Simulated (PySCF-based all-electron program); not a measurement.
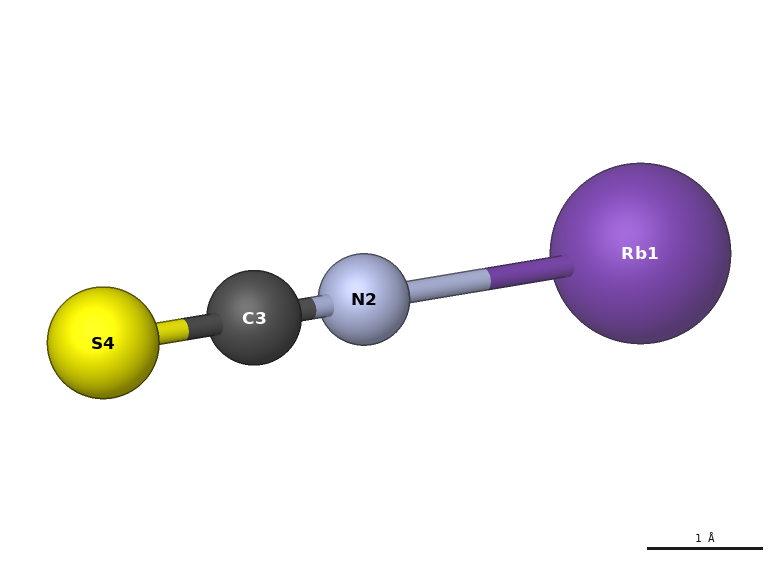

Source: calculation with PySCF-based all-electron program.

Geometry: a fixed input geometry, not necessarily a minimum.

List the bonds and their lengths.

```
  bond  length (Å)
Rb1–N2       2.970
 N2–C3       1.180
 C3–S4       1.620
```
